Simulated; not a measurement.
## Run report: GaH5O, molecular dynamics (part 1 of 3)

GaH5O, computed with RKS B3LYP-D4/def2-SVP.

It belongs to a series of runs on one base structure; here: dynamics from the highest image of the converged band. Figures and captions count atoms from 1; the log counts them from 0 in places.

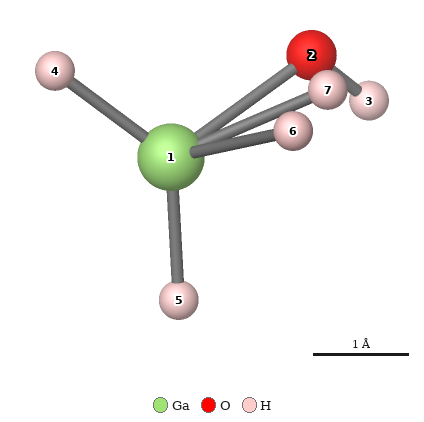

Fig. 1: The input geometry (ball-and-stick view, seen at a tilt; atoms are numbered from 1 in the order of the input). Sticks mark near contacts. Bond lengths as drawn: Ga–H 1.56 to 1.87 Å, Ga–O 1.98 Å and H–O 0.97 Å.

## Input file
```yaml
crystal:
  periodic: [false, false, false]
  atoms:
    - { symbol: Ga, position_ang: [0.001995, 0.155974, -0.034863] }
    - { symbol: O, position_ang: [0.024152, 0.010558, 1.936759] }
    - { symbol: H, position_ang: [-0.822326, -0.221093, 2.347095] }
    - { symbol: H, position_ang: [1.413882, -0.143498, -0.61928] }
    - { symbol: H, position_ang: [-1.426867, -0.060264, -0.631414] }
    - { symbol: H, position_ang: [0.042979, 1.872801, 0.699443] }
    - { symbol: H, position_ang: [0.005284, 1.248123, 1.47716] }
basis:
  gaussian: { orbitals: def2-SVP }
hamiltonian:
  xc: b3lyp
  dispersion: d4
md:
  timestep: 0.5
  n_steps: 200
  ensemble: nve
  temperature: 100.0
  initial_velocities: maxwell_boltzmann
  seed: 10579
```

Hardware: 1 thread of Arm Neoverse V1, 24 GiB of memory available, shared host.

Command:
```bash
dft run input.yaml --threads 1 --pin off --max-ram 2048MiB --backend cpu --events-out ev --progress --plain --runs-dir out
```

## Output
```
Engine: dft, aarch64-unknown-linux-gnu
Functional definition: B3LYP
  parameter a0 = 0.2
  parameter ax = 0.72
  parameter ac = 0.81
  exchange = (1 - a0 - ax)*slater_x + ax*b88_x + a0*exact_x
  correlation = (1 - ac)*vwn_rpa_c + ac*lyp_c
756 factors; integrals over basis functions are off by at most 3.5e-4 eV
mean field evaluation 1: about -54493.4095 eV, gradient 5.4e1 eV
mean field evaluation 2: about -54474.1764 eV, gradient 1.1e2 eV
mean field evaluation 4: about -54498.2840 eV, gradient 5.8e0 eV
mean field evaluation 8: about -54498.3197 eV, gradient 1.3e-2 eV
mean field -54498.31969388 eV, -2002.7763084621 hartree, gradient 1.5e-5 eV, S^2 0.000000; 0 other end points of the search recorded, 0 dependent functions left out
the calculation of the forces begins
reference -54498.31992236 eV, -2002.7763168588 hartree; 22, 22 occupied and 49, 49 virtual orbitals, 756 factors
md step     0: t =     0.00 fs  T =   100.0 K  F+E_penalty+E_count = -54498.46441607 eV  E_kin = 0.064630 eV  conserved = -54498.39978607 eV  (23 SCF iters)
these checks for a lower state are left out or cut short: starts, cluster_reference, orbital_swaps, neighbouring_geometries, increment
756 factors; integrals over basis functions are off by at most 3.5e-4 eV
mean field evaluation 16: about -54498.3181 eV, gradient 6.3e-4 eV
mean field -54498.31839288 eV, -2002.7762606514 hartree, gradient 4.1e-5 eV, S^2 0.000000; 0 other end points of the search recorded, 0 dependent functions left out
the calculation of the forces begins
reference -54498.31862141 eV, -2002.7762690499 hartree; 22, 22 occupied and 49, 49 virtual orbitals, 756 factors
md step     1: t =     0.50 fs  T =    98.1 K  F+E_penalty+E_count = -54498.46317124 eV  E_kin = 0.063409 eV  conserved = -54498.39976203 eV  (24 SCF iters)
[... from here on the SCF iterations and repeated set-up lines of each step are left out, up to the last step ...]
md step     2: t =     1.00 fs  T =    92.6 K  F+E_penalty+E_count = -54498.45955445 eV  E_kin = 0.059848 eV  conserved = -54498.39970648 eV  (24 SCF iters)
md step     3: t =     1.50 fs  T =    84.8 K  F+E_penalty+E_count = -54498.45441501 eV  E_kin = 0.054777 eV  conserved = -54498.39963811 eV  (24 SCF iters)
md step     4: t =     2.00 fs  T =    76.2 K  F+E_penalty+E_count = -54498.44881065 eV  E_kin = 0.049233 eV  conserved = -54498.39957744 eV  (24 SCF iters)
md step     5: t =     2.50 fs  T =    68.3 K  F+E_penalty+E_count = -54498.44368892 eV  E_kin = 0.044151 eV  conserved = -54498.39953815 eV  (24 SCF iters)
md step     6: t =     3.00 fs  T =    62.1 K  F+E_penalty+E_count = -54498.43967576 eV  E_kin = 0.040155 eV  conserved = -54498.39952092 eV  (24 SCF iters)
md step     7: t =     3.50 fs  T =    58.1 K  F+E_penalty+E_count = -54498.43706099 eV  E_kin = 0.037545 eV  conserved = -54498.39951558 eV  (24 SCF iters)
md step     8: t =     4.00 fs  T =    56.4 K  F+E_penalty+E_count = -54498.43594836 eV  E_kin = 0.036439 eV  conserved = -54498.39950959 eV  (23 SCF iters)
md step     9: t =     4.50 fs  T =    57.2 K  F+E_penalty+E_count = -54498.43644587 eV  E_kin = 0.036950 eV  conserved = -54498.39949619 eV  (24 SCF iters)
md step    10: t =     5.00 fs  T =    60.8 K  F+E_penalty+E_count = -54498.43877040 eV  E_kin = 0.039293 eV  conserved = -54498.39947781 eV  (24 SCF iters)
md step    11: t =     5.50 fs  T =    67.7 K  F+E_penalty+E_count = -54498.44321256 eV  E_kin = 0.043749 eV  conserved = -54498.39946376 eV  (24 SCF iters)
md step    12: t =     6.00 fs  T =    78.2 K  F+E_penalty+E_count = -54498.44999444 eV  E_kin = 0.050530 eV  conserved = -54498.39946489 eV  (24 SCF iters)
md step    13: t =     6.50 fs  T =    92.2 K  F+E_penalty+E_count = -54498.45910192 eV  E_kin = 0.059613 eV  conserved = -54498.39948844 eV  (23 SCF iters)
md step    14: t =     7.00 fs  T =   109.3 K  F+E_penalty+E_count = -54498.47017419 eV  E_kin = 0.070639 eV  conserved = -54498.39953476 eV  (24 SCF iters)
md step    15: t =     7.50 fs  T =   128.3 K  F+E_penalty+E_count = -54498.48250398 eV  E_kin = 0.082907 eV  conserved = -54498.39959663 eV  (25 SCF iters)
md step    16: t =     8.00 fs  T =   147.8 K  F+E_penalty+E_count = -54498.49516194 eV  E_kin = 0.095502 eV  conserved = -54498.39966018 eV  (25 SCF iters)
md step    17: t =     8.50 fs  T =   166.4 K  F+E_penalty+E_count = -54498.50722378 eV  E_kin = 0.107516 eV  conserved = -54498.39970777 eV  (24 SCF iters)
md step    18: t =     9.00 fs  T =   183.1 K  F+E_penalty+E_count = -54498.51804627 eV  E_kin = 0.118322 eV  conserved = -54498.39972469 eV  (24 SCF iters)
md step    19: t =     9.50 fs  T =   197.7 K  F+E_penalty+E_count = -54498.52750050 eV  E_kin = 0.127797 eV  conserved = -54498.39970344 eV  (24 SCF iters)
md step    20: t =    10.00 fs  T =   211.1 K  F+E_penalty+E_count = -54498.53607523 eV  E_kin = 0.136427 eV  conserved = -54498.39964844 eV  (24 SCF iters)
md step    21: t =    10.50 fs  T =   224.7 K  F+E_penalty+E_count = -54498.54479596 eV  E_kin = 0.145222 eV  conserved = -54498.39957396 eV  (24 SCF iters)
md step    22: t =    11.00 fs  T =   240.6 K  F+E_penalty+E_count = -54498.55499067 eV  E_kin = 0.155493 eV  conserved = -54498.39949788 eV  (24 SCF iters)
md step    23: t =    11.50 fs  T =   260.8 K  F+E_penalty+E_count = -54498.56799306 eV  E_kin = 0.168556 eV  conserved = -54498.39943672 eV  (24 SCF iters, 3 dispersion substeps)
md step    24: t =    12.00 fs  T =   287.0 K  F+E_penalty+E_count = -54498.58486811 eV  E_kin = 0.185464 eV  conserved = -54498.39940393 eV  (24 SCF iters, 3 dispersion substeps)
md step    25: t =    12.50 fs  T =   320.0 K  F+E_penalty+E_count = -54498.60619978 eV  E_kin = 0.206792 eV  conserved = -54498.39940776 eV  (24 SCF iters, 3 dispersion substeps)
md step    26: t =    13.00 fs  T =   359.8 K  F+E_penalty+E_count = -54498.63196426 eV  E_kin = 0.232515 eV  conserved = -54498.39944919 eV  (24 SCF iters, 3 dispersion substeps)
md step    27: t =    13.50 fs  T =   405.4 K  F+E_penalty+E_count = -54498.66152634 eV  E_kin = 0.262008 eV  conserved = -54498.39951865 eV  (24 SCF iters, 3 dispersion substeps)
md step    28: t =    14.00 fs  T =   455.2 K  F+E_penalty+E_count = -54498.69379809 eV  E_kin = 0.294200 eV  conserved = -54498.39959776 eV  (24 SCF iters, 3 dispersion substeps)
md step    29: t =    14.50 fs  T =   507.3 K  F+E_penalty+E_count = -54498.72752900 eV  E_kin = 0.327862 eV  conserved = -54498.39966692 eV  (24 SCF iters, 3 dispersion substeps)
md step    30: t =    15.00 fs  T =   559.9 K  F+E_penalty+E_count = -54498.76160995 eV  E_kin = 0.361896 eV  conserved = -54498.39971439 eV  (24 SCF iters, 3 dispersion substeps)
md step    31: t =    15.50 fs  T =   612.0 K  F+E_penalty+E_count = -54498.79525577 eV  E_kin = 0.395515 eV  conserved = -54498.39974070 eV  (23 SCF iters, 3 dispersion substeps)
md step    32: t =    16.00 fs  T =   662.6 K  F+E_penalty+E_count = -54498.82800469 eV  E_kin = 0.428250 eV  conserved = -54498.39975463 eV  (24 SCF iters, 3 dispersion substeps)
md step    33: t =    16.50 fs  T =   711.5 K  F+E_penalty+E_count = -54498.85958457 eV  E_kin = 0.459817 eV  conserved = -54498.39976724 eV  (24 SCF iters, 3 dispersion substeps)
md step    34: t =    17.00 fs  T =   758.1 K  F+E_penalty+E_count = -54498.88975291 eV  E_kin = 0.489967 eV  conserved = -54498.39978615 eV  (24 SCF iters, 3 dispersion substeps)
md step    35: t =    17.50 fs  T =   802.1 K  F+E_penalty+E_count = -54498.91820276 eV  E_kin = 0.518392 eV  conserved = -54498.39981099 eV  (24 SCF iters, 3 dispersion substeps)
md step    36: t =    18.00 fs  T =   842.9 K  F+E_penalty+E_count = -54498.94457519 eV  E_kin = 0.544741 eV  conserved = -54498.39983469 eV  (24 SCF iters, 3 dispersion substeps)
md step    37: t =    18.50 fs  T =   880.0 K  F+E_penalty+E_count = -54498.96857223 eV  E_kin = 0.568729 eV  conserved = -54498.39984319 eV  (24 SCF iters, 3 dispersion substeps)
md step    38: t =    19.00 fs  T =   913.4 K  F+E_penalty+E_count = -54498.99016587 eV  E_kin = 0.590347 eV  conserved = -54498.39981931 eV  (24 SCF iters, 3 dispersion substeps)
md step    39: t =    19.50 fs  T =   944.0 K  F+E_penalty+E_count = -54499.00984201 eV  E_kin = 0.610087 eV  conserved = -54498.39975454 eV  (24 SCF iters, 3 dispersion substeps)
md step    40: t =    20.00 fs  T =   973.3 K  F+E_penalty+E_count = -54499.02869989 eV  E_kin = 0.629036 eV  conserved = -54498.39966424 eV  (25 SCF iters, 3 dispersion substeps)
md step    41: t =    20.50 fs  T =  1003.5 K  F+E_penalty+E_count = -54499.04818110 eV  E_kin = 0.648589 eV  conserved = -54498.39959167 eV  (24 SCF iters, 3 dispersion substeps)
md step    42: t =    21.00 fs  T =  1036.4 K  F+E_penalty+E_count = -54499.06939711 eV  E_kin = 0.669812 eV  conserved = -54498.39958462 eV  (24 SCF iters, 3 dispersion substeps)
md step    43: t =    21.50 fs  T =  1071.9 K  F+E_penalty+E_count = -54499.09242984 eV  E_kin = 0.692777 eV  conserved = -54498.39965312 eV  (23 SCF iters, 3 dispersion substeps)
md step    44: t =    22.00 fs  T =  1108.5 K  F+E_penalty+E_count = -54499.11619772 eV  E_kin = 0.716441 eV  conserved = -54498.39975622 eV  (23 SCF iters, 3 dispersion substeps)
md step    45: t =    22.50 fs  T =  1143.8 K  F+E_penalty+E_count = -54499.13908656 eV  E_kin = 0.739255 eV  conserved = -54498.39983107 eV  (23 SCF iters, 3 dispersion substeps)
md step    46: t =    23.00 fs  T =  1176.0 K  F+E_penalty+E_count = -54499.15989215 eV  E_kin = 0.760050 eV  conserved = -54498.39984258 eV  (22 SCF iters, 3 dispersion substeps)
md step    47: t =    23.50 fs  T =  1204.6 K  F+E_penalty+E_count = -54499.17836420 eV  E_kin = 0.778561 eV  conserved = -54498.39980298 eV  (23 SCF iters, 3 dispersion substeps)
md step    48: t =    24.00 fs  T =  1230.5 K  F+E_penalty+E_count = -54499.19503952 eV  E_kin = 0.795284 eV  conserved = -54498.39975510 eV  (22 SCF iters, 3 dispersion substeps)
md step    49: t =    24.50 fs  T =  1254.6 K  F+E_penalty+E_count = -54499.21059614 eV  E_kin = 0.810854 eV  conserved = -54498.39974193 eV  (22 SCF iters, 3 dispersion substeps)
md step    50: t =    25.00 fs  T =  1277.1 K  F+E_penalty+E_count = -54499.22519579 eV  E_kin = 0.825412 eV  conserved = -54498.39978409 eV  (23 SCF iters, 3 dispersion substeps)
md step    51: t =    25.50 fs  T =  1297.1 K  F+E_penalty+E_count = -54499.23816898 eV  E_kin = 0.838297 eV  conserved = -54498.39987203 eV  (23 SCF iters, 3 dispersion substeps)
md step    52: t =    26.00 fs  T =  1312.4 K  F+E_penalty+E_count = -54499.24816715 eV  E_kin = 0.848199 eV  conserved = -54498.39996810 eV  (22 SCF iters, 3 dispersion substeps)
md step    53: t =    26.50 fs  T =  1320.9 K  F+E_penalty+E_count = -54499.25374077 eV  E_kin = 0.853721 eV  conserved = -54498.40001992 eV  (23 SCF iters, 3 dispersion substeps)
md step    54: t =    27.00 fs  T =  1321.6 K  F+E_penalty+E_count = -54499.25414892 eV  E_kin = 0.854166 eV  conserved = -54498.39998309 eV  (22 SCF iters, 3 dispersion substeps)
md step    55: t =    27.50 fs  T =  1315.4 K  F+E_penalty+E_count = -54499.25002563 eV  E_kin = 0.850173 eV  conserved = -54498.39985285 eV  (22 SCF iters, 3 dispersion substeps)
md step    56: t =    28.00 fs  T =  1305.5 K  F+E_penalty+E_count = -54499.24341855 eV  E_kin = 0.843734 eV  conserved = -54498.39968483 eV  (23 SCF iters, 3 dispersion substeps)
md step    57: t =    28.50 fs  T =  1295.6 K  F+E_penalty+E_count = -54499.23693049 eV  E_kin = 0.837361 eV  conserved = -54498.39956943 eV  (22 SCF iters, 3 dispersion substeps)
md step    58: t =    29.00 fs  T =  1288.5 K  F+E_penalty+E_count = -54499.23234255 eV  E_kin = 0.832772 eV  conserved = -54498.39957035 eV  (22 SCF iters, 3 dispersion substeps)
md step    59: t =    29.50 fs  T =  1284.2 K  F+E_penalty+E_count = -54499.22966184 eV  E_kin = 0.829990 eV  conserved = -54498.39967210 eV  (23 SCF iters, 3 dispersion substeps)
md step    60: t =    30.00 fs  T =  1280.5 K  F+E_penalty+E_count = -54499.22735738 eV  E_kin = 0.827564 eV  conserved = -54498.39979308 eV  (23 SCF iters, 3 dispersion substeps)
md step    61: t =    30.50 fs  T =  1274.5 K  F+E_penalty+E_count = -54499.22358303 eV  E_kin = 0.823730 eV  conserved = -54498.39985289 eV  (24 SCF iters, 3 dispersion substeps)
md step    62: t =    31.00 fs  T =  1265.0 K  F+E_penalty+E_count = -54499.21740399 eV  E_kin = 0.817578 eV  conserved = -54498.39982618 eV  (23 SCF iters, 3 dispersion substeps)
md step    63: t =    31.50 fs  T =  1252.4 K  F+E_penalty+E_count = -54499.20920396 eV  E_kin = 0.809458 eV  conserved = -54498.39974639 eV  (23 SCF iters, 3 dispersion substeps)
md step    64: t =    32.00 fs  T =  1238.6 K  F+E_penalty+E_count = -54499.20019695 eV  E_kin = 0.800526 eV  conserved = -54498.39967132 eV  (23 SCF iters, 3 dispersion substeps)
md step    65: t =    32.50 fs  T =  1225.3 K  F+E_penalty+E_count = -54499.19153644 eV  E_kin = 0.791888 eV  conserved = -54498.39964855 eV  (23 SCF iters, 3 dispersion substeps)
md step    66: t =    33.00 fs  T =  1212.9 K  F+E_penalty+E_count = -54499.18357316 eV  E_kin = 0.783878 eV  conserved = -54498.39969490 eV  (23 SCF iters, 3 dispersion substeps)
md step    67: t =    33.50 fs  T =  1200.4 K  F+E_penalty+E_count = -54499.17559296 eV  E_kin = 0.775803 eV  conserved = -54498.39979030 eV  (24 SCF iters, 3 dispersion substeps)
md step    68: t =    34.00 fs  T =  1185.6 K  F+E_penalty+E_count = -54499.16613334 eV  E_kin = 0.766251 eV  conserved = -54498.39988231 eV  (23 SCF iters, 3 dispersion substeps)
md step    69: t =    34.50 fs  T =  1166.5 K  F+E_penalty+E_count = -54499.15379720 eV  E_kin = 0.753890 eV  conserved = -54498.39990683 eV  (24 SCF iters, 3 dispersion substeps)
md step    70: t =    35.00 fs  T =  1142.5 K  F+E_penalty+E_count = -54499.13824183 eV  E_kin = 0.738418 eV  conserved = -54498.39982357 eV  (24 SCF iters, 3 dispersion substeps)
md step    71: t =    35.50 fs  T =  1115.8 K  F+E_penalty+E_count = -54499.12078034 eV  E_kin = 0.721128 eV  conserved = -54498.39965255 eV  (23 SCF iters, 3 dispersion substeps)
md step    72: t =    36.00 fs  T =  1090.2 K  F+E_penalty+E_count = -54499.10405129 eV  E_kin = 0.704575 eV  conserved = -54498.39947658 eV  (23 SCF iters, 3 dispersion substeps)
md step    73: t =    36.50 fs  T =  1069.7 K  F+E_penalty+E_count = -54499.09074987 eV  E_kin = 0.691358 eV  conserved = -54498.39939148 eV  (22 SCF iters, 3 dispersion substeps)
md step    74: t =    37.00 fs  T =  1056.4 K  F+E_penalty+E_count = -54499.08220875 eV  E_kin = 0.682782 eV  conserved = -54498.39942706 eV  (24 SCF iters, 3 dispersion substeps)
md step    75: t =    37.50 fs  T =  1049.7 K  F+E_penalty+E_count = -54499.07792435 eV  E_kin = 0.678393 eV  conserved = -54498.39953123 eV  (23 SCF iters, 3 dispersion substeps)
md step    76: t =    38.00 fs  T =  1047.1 K  F+E_penalty+E_count = -54499.07633893 eV  E_kin = 0.676723 eV  conserved = -54498.39961588 eV  (23 SCF iters, 3 dispersion substeps)
md step    77: t =    38.50 fs  T =  1046.8 K  F+E_penalty+E_count = -54499.07617162 eV  E_kin = 0.676547 eV  conserved = -54498.39962495 eV  (24 SCF iters, 3 dispersion substeps)
md step    78: t =    39.00 fs  T =  1048.6 K  F+E_penalty+E_count = -54499.07727939 eV  E_kin = 0.677715 eV  conserved = -54498.39956450 eV  (23 SCF iters, 3 dispersion substeps)
md step    79: t =    39.50 fs  T =  1053.9 K  F+E_penalty+E_count = -54499.08058865 eV  E_kin = 0.681106 eV  conserved = -54498.39948258 eV  (23 SCF iters, 3 dispersion substeps)
md step    80: t =    40.00 fs  T =  1064.4 K  F+E_penalty+E_count = -54499.08735355 eV  E_kin = 0.687915 eV  conserved = -54498.39943868 eV  (24 SCF iters, 3 dispersion substeps)
md step    81: t =    40.50 fs  T =  1081.2 K  F+E_penalty+E_count = -54499.09825996 eV  E_kin = 0.698791 eV  conserved = -54498.39946893 eV  (22 SCF iters, 3 dispersion substeps)
md step    82: t =    41.00 fs  T =  1103.6 K  F+E_penalty+E_count = -54499.11284527 eV  E_kin = 0.713270 eV  conserved = -54498.39957553 eV  (23 SCF iters, 3 dispersion substeps)
md step    83: t =    41.50 fs  T =  1129.1 K  F+E_penalty+E_count = -54499.12945954 eV  E_kin = 0.729737 eV  conserved = -54498.39972291 eV  (23 SCF iters, 3 dispersion substeps)
md step    84: t =    42.00 fs  T =  1154.2 K  F+E_penalty+E_count = -54499.14582211 eV  E_kin = 0.745973 eV  conserved = -54498.39984877 eV  (24 SCF iters, 3 dispersion substeps)
md step    85: t =    42.50 fs  T =  1176.1 K  F+E_penalty+E_count = -54499.15998616 eV  E_kin = 0.760092 eV  conserved = -54498.39989417 eV  (24 SCF iters, 3 dispersion substeps)
md step    86: t =    43.00 fs  T =  1193.6 K  F+E_penalty+E_count = -54499.17123542 eV  E_kin = 0.771393 eV  conserved = -54498.39984254 eV  (24 SCF iters, 3 dispersion substeps)
md step    87: t =    43.50 fs  T =  1207.8 K  F+E_penalty+E_count = -54499.18031957 eV  E_kin = 0.780580 eV  conserved = -54498.39973957 eV  (24 SCF iters, 3 dispersion substeps)
md step    88: t =    44.00 fs  T =  1220.9 K  F+E_penalty+E_count = -54499.18875874 eV  E_kin = 0.789095 eV  conserved = -54498.39966349 eV  (24 SCF iters, 3 dispersion substeps)
md step    89: t =    44.50 fs  T =  1234.7 K  F+E_penalty+E_count = -54499.19767125 eV  E_kin = 0.798008 eV  conserved = -54498.39966305 eV  (24 SCF iters, 3 dispersion substeps)
md step    90: t =    45.00 fs  T =  1249.2 K  F+E_penalty+E_count = -54499.20704863 eV  E_kin = 0.807328 eV  conserved = -54498.39972017 eV  (22 SCF iters, 3 dispersion substeps)
md step    91: t =    45.50 fs  T =  1262.9 K  F+E_penalty+E_count = -54499.21601555 eV  E_kin = 0.816240 eV  conserved = -54498.39977588 eV  (22 SCF iters, 3 dispersion substeps)
md step    92: t =    46.00 fs  T =  1274.8 K  F+E_penalty+E_count = -54499.22370346 eV  E_kin = 0.823917 eV  conserved = -54498.39978618 eV  (22 SCF iters, 3 dispersion substeps)
md step    93: t =    46.50 fs  T =  1284.5 K  F+E_penalty+E_count = -54499.22992943 eV  E_kin = 0.830180 eV  conserved = -54498.39974946 eV  (22 SCF iters, 3 dispersion substeps)
md step    94: t =    47.00 fs  T =  1292.8 K  F+E_penalty+E_count = -54499.23523852 eV  E_kin = 0.835541 eV  conserved = -54498.39969711 eV  (22 SCF iters, 3 dispersion substeps)
md step    95: t =    47.50 fs  T =  1300.9 K  F+E_penalty+E_count = -54499.24043179 eV  E_kin = 0.840764 eV  conserved = -54498.39966785 eV  (22 SCF iters, 3 dispersion substeps)
md step    96: t =    48.00 fs  T =  1309.4 K  F+E_penalty+E_count = -54499.24595987 eV  E_kin = 0.846272 eV  conserved = -54498.39968806 eV  (23 SCF iters, 3 dispersion substeps)
md step    97: t =    48.50 fs  T =  1317.9 K  F+E_penalty+E_count = -54499.25150275 eV  E_kin = 0.851742 eV  conserved = -54498.39976083 eV  (23 SCF iters, 3 dispersion substeps)
md step    98: t =    49.00 fs  T =  1324.5 K  F+E_penalty+E_count = -54499.25591897 eV  E_kin = 0.856056 eV  conserved = -54498.39986250 eV  (22 SCF iters, 3 dispersion substeps)
md step    99: t =    49.50 fs  T =  1327.1 K  F+E_penalty+E_count = -54499.25762575 eV  E_kin = 0.857679 eV  conserved = -54498.39994650 eV  (24 SCF iters, 3 dispersion substeps)
md step   100: t =    50.00 fs  T =  1323.5 K  F+E_penalty+E_count = -54499.25531871 eV  E_kin = 0.855353 eV  conserved = -54498.39996564 eV  (24 SCF iters, 3 dispersion substeps)
md step   101: t =    50.50 fs  T =  1313.3 K  F+E_penalty+E_count = -54499.24868750 eV  E_kin = 0.848783 eV  conserved = -54498.39990483 eV  (24 SCF iters, 3 dispersion substeps)
md step   102: t =    51.00 fs  T =  1297.9 K  F+E_penalty+E_count = -54499.23862868 eV  E_kin = 0.838827 eV  conserved = -54498.39980200 eV  (24 SCF iters, 3 dispersion substeps)
md step   103: t =    51.50 fs  T =  1279.5 K  F+E_penalty+E_count = -54499.22666389 eV  E_kin = 0.826937 eV  conserved = -54498.39972664 eV  (24 SCF iters, 3 dispersion substeps)
```

The B3LYP-D4/def2-SVP dynamics run behind this (7 atoms in its input) took 6.9 min on one thread of Arm Neoverse V1. The machine was shared with other jobs. The program was a development build.
